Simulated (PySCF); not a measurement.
**C2H9FGeSi (SMILES C[Si](C)(F)[GeH3]): density, localisation and related maps**

Input file:

```
{"job": {"kind": "uv", "xc": "wB97X-D", "basis": "def2-SVPD", "nstates": 8, "ntriplets": 3}, "charge": 0, "multiplicity": 1}
C     -1.239674    -1.466128     0.368838
Si    -0.258680     0.092569    -0.088211
C     -0.832709     1.617445     0.883994
F     -0.613631     0.394854    -1.645583
Ge     2.059458    -0.208351    -0.001416
H     -2.310087    -1.299309     0.288736
H     -0.983618    -2.288224    -0.294356
H     -1.027684    -1.783547     1.385494
H     -1.882033     1.830725     0.702525
H     -0.701128     1.477196     1.952734
H     -0.261780     2.495655     0.593798
H      2.743735    -0.377825    -1.321555
H      2.499720    -1.404540     0.787760
H      2.807433     0.919007     0.645102
```

Launched as:

```sh
OMP_NUM_THREADS=1 python probes_run.py task.json out
```

Geometry: GFN2-xTB.

All numbers below come from PySCF, wB97X-D/def2-SVPD, SCF density, gas phase.

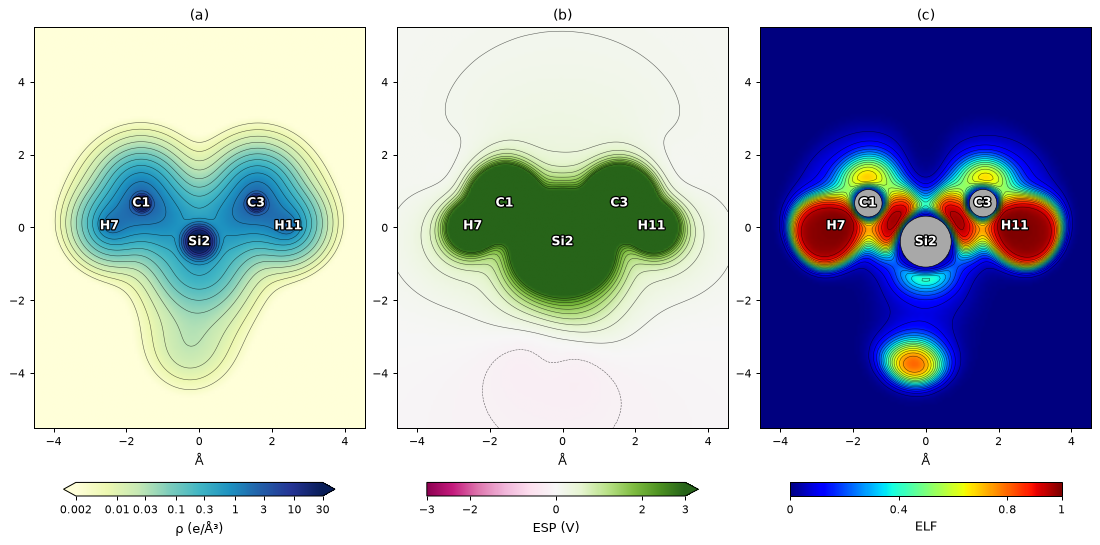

Figure 1. (a) electron density; (b) molecular electrostatic potential; (c) ELF on the plane of atoms Si2, C3 and H11. Grey discs cover the atomic cores in the ELF map.

What do the fields say about this system?

The section cuts through C, Si and H sites. C–Si (1.90 Å): ρ at the midpoint is about 0.95 e/Å³; the ELF peaks at about 0.95 between the atoms; a covalent bond. C–H (1.09 Å): ρ at the midpoint is about 1.9 e/Å³; the ELF climbs to about 1 towards the hydrogen, as it does in any bond to H (a covalent bond by its length). The potential has no marked negative region in this plane.

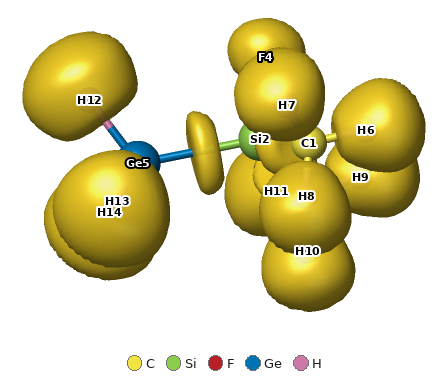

Figure 2. Isosurface of the ELF at 0.8 (yellow), seen from one side. Only the valence region is drawn (cores and ρ < 0.01 e/Å³ removed).

Identify the bonds, lone pairs and shells in this picture.

At this value the surface marks out two regions between bonded C–Si atoms (shared pairs), one region between bonded Ge–Si atoms (shared pairs), nine regions around hydrogen nuclei and one region wrapped around F (its valence shell).


Si–F (1.63 Å): the ELF peaks at about 0.85 in the valence shell of F, 0.6 Å from its nucleus, and is about 0.50 at the midpoint.

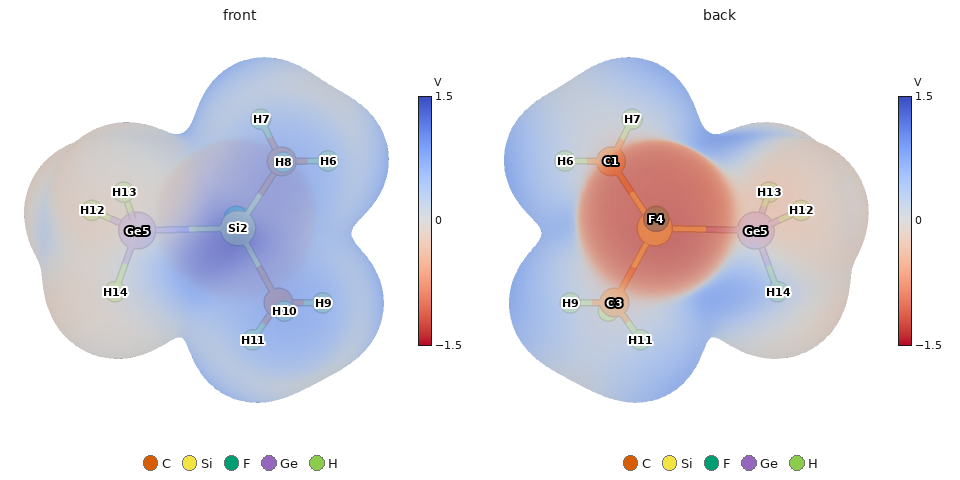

Figure 3. The electrostatic potential painted on the density surface at 0.001 e/bohr³, seen from the front and from behind; red is negative and blue positive.

Where is the surface potential most negative and most positive?

The most negative region (about −1.1 V) lies over F4, the most positive (about +1.1 V) over Si2 and Ge5.

How polar is the molecule by this calculation?

Its dipole moment is 1.97 D.

Time and hardware: the TDDFT wB97X-D/def2-SVPD run behind this (14 atoms in its input) took 79 s of wall time on one thread of Arm Neoverse N1, with a peak memory of 0.84 GiB. The host was shared, so the time is rough.
